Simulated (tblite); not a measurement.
**Run report: C7H12SSi, geometry relaxation**

C7H12SSi, computed with GFN2-xTB geometry optimisation, gas phase (tblite 0.8.0).

It belongs to a series of runs on one base structure; here: H on C replaced by C2H5.

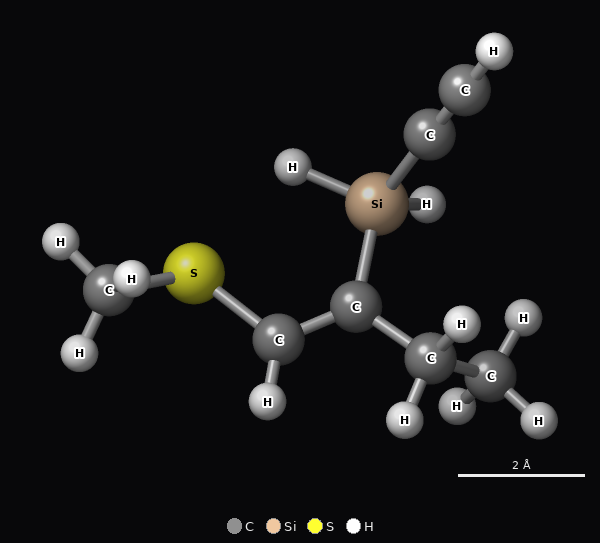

**Figure 1.** The starting structure (ball-and-stick view, seen at a tilt). Bond lengths as drawn: C–C 1.22 to 1.52 Å, C–H 1.06 to 1.12 Å, C–S 1.80 to 1.81 Å, C–Si 1.81 to 1.83 Å and H–Si 1.45 to 1.50 Å.

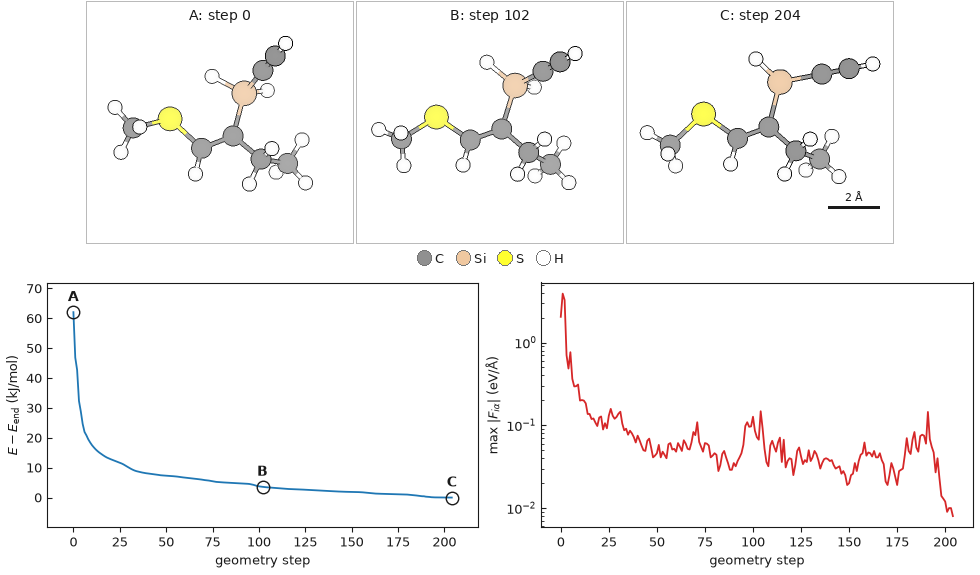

**Figure 2.** Frames of the relaxation (ball-and-stick view, seen at a tilt) above the curves, on which the letters mark them (steps are counted from 0).

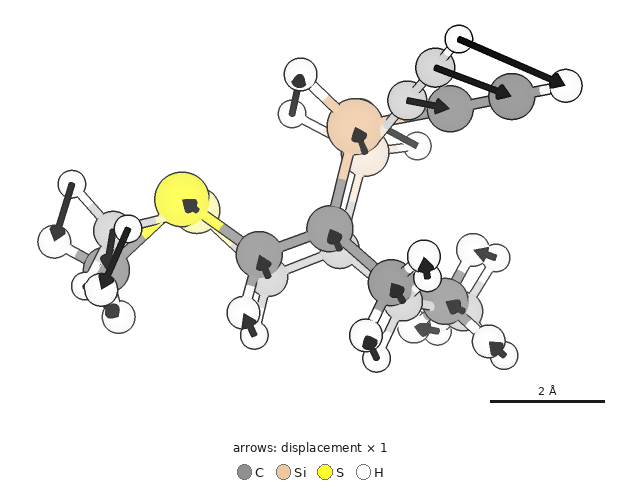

**Figure 3.** Start (faint) and end (solid) with the displacements as black arrows, at true length (ball-and-stick view, seen at a tilt). The two geometries are laid on each other by the best rigid fit. The energy falls by 62.1 kJ/mol in 204 geometry steps. The largest force component goes from 2 to 0.008 eV/Å. The atom that moves furthest after the best rigid fit is H10 (2.34 Å). By element the largest moves are H 2.34 Å, C 1.61 Å, Si 0.64 Å, S 0.42 Å. Among the contacts that change: Si3–C4 1.814 → 1.889 Å, C5–S6 1.808 → 1.757 Å, Si3–H12 1.502 → 1.466 Å, C7–H15 1.119 → 1.086 Å. Among the angles that change: C4–C5–S6 114.9° → 124.6°, S6–C5–H13 122.2° → 112.8°, C5–S6–C7 105.6° → 99.7°. (Atoms are counted from 1 in the order of the input.)

The input and output of the run follow.

## Input
```
{"job": {"kind": "relax", "xc": "GFN2-xTB", "basis": "xTB"}, "charge": 0, "multiplicity": 1}
C      0.790900     3.691200    -0.436700
C      0.560100     2.560900    -0.822400
Si     0.221900     0.839200    -1.357000
C      0.268500    -0.323500     0.034200
C     -0.778800    -1.078400     0.425800
S     -2.283400    -0.860900    -0.552700
C     -3.645600    -0.980400     0.621500
C      1.568800    -0.448600     0.806300
C      2.703900    -0.909400    -0.096700
H      0.978500     4.675900    -0.092100
H      1.140900     0.533100    -2.442100
H     -1.172700     0.770500    -1.911700
H     -0.728200    -1.769200     1.267900
H     -4.567900    -0.643700     0.117500
H     -3.482500    -0.251100     1.453900
H     -3.806800    -1.993800     1.048600
H      1.412500    -1.261500     1.545200
H      1.790900     0.528500     1.273300
H      3.593700    -1.112400     0.528100
H      2.984100    -0.099500    -0.801100
H      2.442300    -1.850000    -0.610200
```

The first line tells a small driver script what to run in tblite; the rest is the geometry in Å.

Launched with:
```bash
OMP_NUM_THREADS=1 python <driver script> task.json out
```

## What the program printed
```
step      E/eV     max force
  0    -706.05303    2.565
  1    -706.21061    4.208
  2    -706.25344    3.499
  3    -706.36099    0.796
  4    -706.39780    0.505
  5    -706.44090    0.830
  6    -706.46866    0.378
  7    -706.48027    0.296
  8    -706.49406    0.312
  9    -706.50477    0.327
 10    -706.51430    0.228
 11    -706.52202    0.221
 12    -706.52906    0.219
 13    -706.53504    0.197
 14    -706.54029    0.168
 15    -706.54496    0.161
 16    -706.54935    0.148
 17    -706.55353    0.138
 18    -706.55722    0.134
 19    -706.56029    0.116
 20    -706.56294    0.128
 21    -706.56541    0.130
 22    -706.56796    0.118
 23    -706.57055    0.119
 24    -706.57302    0.118
 25    -706.57543    0.148
 26    -706.57808    0.180
 27    -706.58121    0.181
 28    -706.58491    0.139
 29    -706.58896    0.129
 30    -706.59288    0.146
 31    -706.59647    0.173
 32    -706.59974    0.141
 33    -706.60252    0.102
 34    -706.60468    0.095
 35    -706.60629    0.096
 36    -706.60774    0.109
 37    -706.60926    0.086
 38    -706.61062    0.079
 39    -706.61164    0.081
 40    -706.61248    0.083
 41    -706.61333    0.075
 42    -706.61419    0.067
 43    -706.61497    0.059
 44    -706.61572    0.059
 45    -706.61663    0.068
 46    -706.61778    0.075
 47    -706.61885    0.066
 48    -706.61950    0.055
 49    -706.61988    0.045
 50    -706.62028    0.053
 51    -706.62081    0.064
 52    -706.62136    0.053
 53    -706.62184    0.068
 54    -706.62225    0.058
 55    -706.62278    0.049
 56    -706.62351    0.066
 57    -706.62448    0.074
 58    -706.62538    0.065
 59    -706.62620    0.068
 60    -706.62698    0.055
 61    -706.62777    0.064
 62    -706.62850    0.062
 63    -706.62920    0.061
 64    -706.62997    0.069
 65    -706.63078    0.064
 66    -706.63151    0.058
 67    -706.63213    0.060
 68    -706.63281    0.063
 69    -706.63375    0.086
 70    -706.63493    0.081
 71    -706.63582    0.116
 72    -706.63655    0.077
 73    -706.63728    0.062
 74    -706.63844    0.053
 75    -706.63959    0.079
 76    -706.64106    0.077
 77    -706.64187    0.061
 78    -706.64242    0.049
 79    -706.64289    0.046
 80    -706.64337    0.050
 81    -706.64381    0.046
 82    -706.64415    0.036
 83    -706.64446    0.038
 84    -706.64484    0.050
 85    -706.64531    0.063
 86    -706.64580    0.056
 87    -706.64618    0.038
 88    -706.64648    0.036
 89    -706.64680    0.039
 90    -706.64713    0.041
 91    -706.64746    0.041
 92    -706.64778    0.042
 93    -706.64813    0.045
 94    -706.64856    0.055
 95    -706.64922    0.061
 96    -706.65041    0.098
 97    -706.65199    0.109
 98    -706.65393    0.097
 99    -706.65584    0.099
100    -706.65733    0.129
101    -706.65833    0.087
102    -706.65898    0.073
103    -706.65978    0.069
104    -706.66046    0.198
105    -706.66098    0.112
106    -706.66139    0.054
107    -706.66183    0.043
108    -706.66225    0.038
109    -706.66276    0.057
110    -706.66324    0.065
111    -706.66372    0.064
112    -706.66431    0.060
113    -706.66503    0.075
114    -706.66573    0.073
115    -706.66620    0.037
116    -706.66653    0.071
117    -706.66677    0.037
118    -706.66712    0.041
119    -706.66742    0.059
120    -706.66766    0.052
121    -706.66784    0.036
122    -706.66805    0.041
123    -706.66834    0.058
124    -706.66870    0.063
125    -706.66908    0.049
126    -706.66947    0.043
127    -706.66988    0.049
128    -706.67031    0.047
129    -706.67068    0.059
130    -706.67095    0.045
131    -706.67125    0.050
132    -706.67161    0.064
133    -706.67217    0.047
134    -706.67247    0.040
135    -706.67279    0.036
136    -706.67304    0.037
137    -706.67333    0.039
138    -706.67364    0.045
139    -706.67390    0.048
140    -706.67423    0.044
141    -706.67457    0.047
142    -706.67505    0.040
143    -706.67532    0.040
144    -706.67564    0.035
145    -706.67590    0.035
146    -706.67612    0.030
147    -706.67627    0.029
148    -706.67639    0.028
149    -706.67649    0.021
150    -706.67660    0.025
151    -706.67673    0.025
152    -706.67692    0.027
153    -706.67713    0.037
154    -706.67737    0.036
155    -706.67767    0.043
156    -706.67813    0.046
157    -706.67878    0.061
158    -706.67956    0.073
159    -706.68026    0.045
160    -706.68081    0.052
161    -706.68134    0.053
162    -706.68192    0.057
163    -706.68247    0.055
164    -706.68280    0.046
165    -706.68302    0.045
166    -706.68319    0.051
167    -706.68338    0.042
168    -706.68352    0.042
169    -706.68366    0.025
170    -706.68381    0.025
171    -706.68397    0.034
172    -706.68414    0.048
173    -706.68431    0.039
174    -706.68445    0.026
175    -706.68460    0.026
176    -706.68479    0.030
177    -706.68506    0.042
178    -706.68537    0.035
179    -706.68572    0.048
180    -706.68587    0.092
181    -706.68644    0.059
182    -706.68696    0.063
183    -706.68794    0.094
184    -706.68848    0.095
185    -706.68910    0.057
186    -706.69004    0.056
187    -706.69098    0.089
188    -706.69164    0.098
189    -706.69176    0.089
190    -706.69310    0.066
191    -706.69352    0.207
192    -706.69412    0.095
193    -706.69502    0.063
194    -706.69540    0.050
195    -706.69565    0.030
196    -706.69577    0.053
197    -706.69589    0.026
198    -706.69595    0.017
199    -706.69601    0.017
200    -706.69610    0.015
201    -706.69613    0.012
202    -706.69618    0.013
203    -706.69622    0.012
204    -706.69624    0.009
```

## Trajectory as extended XYZ (Å, eV, eV/Å), 5 of the 205 frames kept, from step=0 to step=204
```
21
Properties=species:S:1:pos:R:3:forces:R:3 step=0 energy=-706.05303
C     0.7909    3.6912   -0.4367   -0.2350  -1.1110  -0.3180
C     0.5601    2.5609   -0.8224    0.4300   1.7240   0.7540
Si    0.2219    0.8392   -1.3570   -1.1060   0.8540  -1.8930
C     0.2685   -0.3235    0.0342    0.0480  -1.5470   2.0460
C    -0.7788   -1.0784    0.4258    0.0690   1.0770  -0.8750
S    -2.2834   -0.8609   -0.5527    0.1310  -0.9390   0.6140
C    -3.6456   -0.9804    0.6215   -0.6980   0.3020   1.3040
C     1.5688   -0.4486    0.8063   -0.6050  -0.6300  -0.0460
C     2.7039   -0.9094   -0.0967    0.7930   0.2800   0.0580
H     0.9785    4.6759   -0.0921   -0.0460  -0.2550  -0.1400
H     1.1409    0.5331   -2.4421    0.2510  -0.1380  -0.1200
H    -1.1727    0.7705   -1.9117    0.7980   0.4310  -0.0550
H    -0.7282   -1.7692    1.2679   -0.4070   0.2110  -0.3970
H    -4.5679   -0.6437    0.1175    0.5350  -0.3290  -0.0130
H    -3.4825   -0.2511    1.4539    0.0390  -0.6300  -0.5500
H    -3.8068   -1.9938    1.0486    0.2500   0.6060  -0.4060
H     1.4125   -1.2615    1.5452    0.2080   0.6950   0.1370
H     1.7909    0.5285    1.2733    0.0180  -0.5720  -0.0490
H     3.5937   -1.1124    0.5281   -0.3280   0.0600  -0.3080
H     2.9841   -0.0995   -0.8011   -0.2280  -0.7180   0.2090
H     2.4423   -1.8500   -0.6102    0.0820   0.6280   0.0490
21
Properties=species:S:1:pos:R:3:forces:R:3 step=51 energy=-706.62081
C     0.9580    3.6176   -0.3358    0.0050  -0.0110  -0.0090
C     0.6820    2.5607   -0.8386    0.0090  -0.0030  -0.0020
Si    0.2175    0.9250   -1.5825   -0.0040   0.0430   0.0060
C     0.1739   -0.2698   -0.1152   -0.0180   0.0060  -0.0170
C    -0.8950   -0.9928    0.2010   -0.0090   0.0090   0.0060
S    -2.4278   -0.9971   -0.6613   -0.0340  -0.0030  -0.0350
C    -3.5233   -1.1007    0.7894    0.0330   0.0100  -0.0170
C     1.3930   -0.3776    0.7589    0.0430   0.0050  -0.0010
C     2.6112   -0.9115    0.0101    0.0190  -0.0160  -0.0150
H     1.2019    4.5456    0.0978    0.0050  -0.0130  -0.0050
H     1.2488    0.5095   -2.5424    0.0120   0.0050  -0.0160
H    -1.0770    1.0687   -2.2504    0.0310  -0.0060   0.0440
H    -0.9089   -1.6595    1.0554    0.0010   0.0090   0.0290
H    -4.5376   -0.9923    0.4257   -0.0580  -0.0260  -0.0100
H    -3.2817   -0.2901    1.4700   -0.0180   0.0180   0.0090
H    -3.3963   -2.0616    1.2779   -0.0150  -0.0480   0.0200
H     1.1791   -1.0361    1.6060    0.0000   0.0090   0.0170
H     1.6265    0.6155    1.1519    0.0060   0.0160   0.0080
H     3.4293   -1.0872    0.7054    0.0050  -0.0060   0.0000
H     2.9478   -0.1994   -0.7385   -0.0220   0.0040  -0.0180
H     2.3699   -1.8499   -0.4852    0.0070  -0.0040   0.0060
21
Properties=species:S:1:pos:R:3:forces:R:3 step=102 energy=-706.65898
C     1.4204    3.6614   -0.4344   -0.0190  -0.0390  -0.0170
C     0.9517    2.6439   -0.8722   -0.0020   0.0720  -0.0120
Si    0.1652    1.0926   -1.5167    0.0090   0.0130   0.0250
C     0.1262   -0.0602   -0.0210    0.0100  -0.0260   0.0010
C    -0.9312   -0.7967    0.3097   -0.0110   0.0150   0.0180
S    -2.4350   -0.8706   -0.5961   -0.0260  -0.0180  -0.0280
C    -3.5686   -1.4526    0.7038   -0.0050  -0.0460   0.0080
C     1.3891   -0.1763    0.7909    0.0170  -0.0310  -0.0120
C     2.4437   -0.9804    0.0285    0.0080   0.0150  -0.0050
H     1.8318    4.5519   -0.0514    0.0160  -0.0190  -0.0110
H     1.0089    0.5177   -2.5741   -0.0040   0.0230  -0.0350
H    -1.1717    1.4101   -2.0177    0.0100   0.0060   0.0170
H    -0.9346   -1.4498    1.1739    0.0020   0.0060   0.0160
H    -4.5025   -1.7124    0.2133    0.0360   0.0220   0.0130
H    -3.7360   -0.6578    1.4251    0.0110   0.0040   0.0070
H    -3.1506   -2.3306    1.1901   -0.0030   0.0130  -0.0180
H     1.1854   -0.6638    1.7496   -0.0190   0.0160  -0.0300
H     1.7823    0.8253    0.9874   -0.0230  -0.0480   0.0290
H     3.3308   -1.1309    0.6402   -0.0120   0.0210   0.0190
H     2.7344   -0.4478   -0.8739    0.0120  -0.0350  -0.0030
H     2.0513   -1.9560   -0.2551   -0.0070   0.0360   0.0190
21
Properties=species:S:1:pos:R:3:forces:R:3 step=153 energy=-706.67713
C     1.8229    3.6334   -0.6790    0.0130   0.0250   0.0110
C     1.1352    2.6894   -0.9619   -0.0090  -0.0350  -0.0090
Si    0.0375    1.2694   -1.4235    0.0030   0.0010   0.0090
C     0.0648    0.0583    0.0247   -0.0010   0.0060   0.0010
C    -0.9685   -0.7310    0.3106    0.0110  -0.0020   0.0040
S    -2.4736   -0.8038   -0.5899    0.0180   0.0050  -0.0180
C    -3.4974   -1.7147    0.6069   -0.0020  -0.0240   0.0040
C     1.3173   -0.0668    0.8512   -0.0020  -0.0050  -0.0250
C     2.3345   -0.9736    0.1582    0.0010   0.0120  -0.0080
H     2.4213    4.4620   -0.4276    0.0190  -0.0090   0.0030
H     0.5666    0.6401   -2.6428   -0.0030   0.0020   0.0010
H    -1.3105    1.8042   -1.6261   -0.0170  -0.0100  -0.0140
H    -0.9446   -1.4285    1.1383   -0.0170   0.0020   0.0210
H    -4.4594   -1.8796    0.1328   -0.0070   0.0090   0.0110
H    -3.6207   -1.1217    1.5085   -0.0100   0.0120   0.0000
H    -3.0309   -2.6687    0.8367    0.0040  -0.0100  -0.0080
H     1.0784   -0.4816    1.8349    0.0120   0.0070   0.0000
H     1.7608    0.9215    0.9910   -0.0180  -0.0050   0.0120
H     3.2444   -1.0403    0.7514   -0.0100  -0.0220  -0.0200
H     2.5872   -0.5764   -0.8225    0.0030   0.0130   0.0100
H     1.9260   -1.9748    0.0277    0.0130   0.0290   0.0130
21
Properties=species:S:1:pos:R:3:forces:R:3 step=204 energy=-706.69624
C     2.2547    3.2572   -0.9546   -0.0030  -0.0010   0.0010
C     1.3372    2.4928   -1.0903    0.0040   0.0060   0.0020
Si   -0.0818    1.3228   -1.3129    0.0030  -0.0080  -0.0010
C    -0.0330    0.1174    0.1407    0.0020   0.0010  -0.0020
C    -1.0702   -0.6670    0.4234   -0.0020   0.0020   0.0000
S    -2.5796   -0.6886   -0.4750   -0.0030  -0.0020  -0.0060
C    -3.5010   -1.9190    0.5002    0.0030  -0.0060   0.0020
C     1.2187    0.0072    0.9675    0.0020  -0.0010  -0.0040
C     2.3379   -0.6642    0.1733   -0.0010   0.0020   0.0010
H     3.0573    3.9276   -0.8338    0.0000  -0.0060   0.0000
H     0.0980    0.6091   -2.5855   -0.0020   0.0020   0.0020
H    -1.3257    2.0990   -1.2993   -0.0040   0.0020   0.0030
H    -1.0633   -1.3667    1.2491    0.0010  -0.0040   0.0010
H    -4.4827   -2.0070    0.0461    0.0060   0.0020   0.0010
H    -3.5963   -1.5759    1.5266   -0.0020   0.0060  -0.0030
H    -2.9869   -2.8755    0.4590   -0.0020   0.0010   0.0010
H     1.0202   -0.5704    1.8754    0.0030   0.0050  -0.0020
H     1.5447    1.0077    1.2616    0.0010  -0.0040   0.0020
H     3.2328   -0.7606    0.7841   -0.0010   0.0030   0.0040
H     2.5802   -0.0722   -0.7063   -0.0040  -0.0020   0.0000
H     2.0299   -1.6567   -0.1496    0.0000   0.0020  -0.0020
```

## Results in brief

| quantity | value |
| --- | --- |
| outcome | converged |
| total energy | −706.6962 eV |
| hardware | 1 CPU thread, shared host |
| wall time | 1.8 s |
| peak memory | 0.18 GiB |

Hardware used: one thread of Arm Neoverse V2. The machine was shared with other jobs.
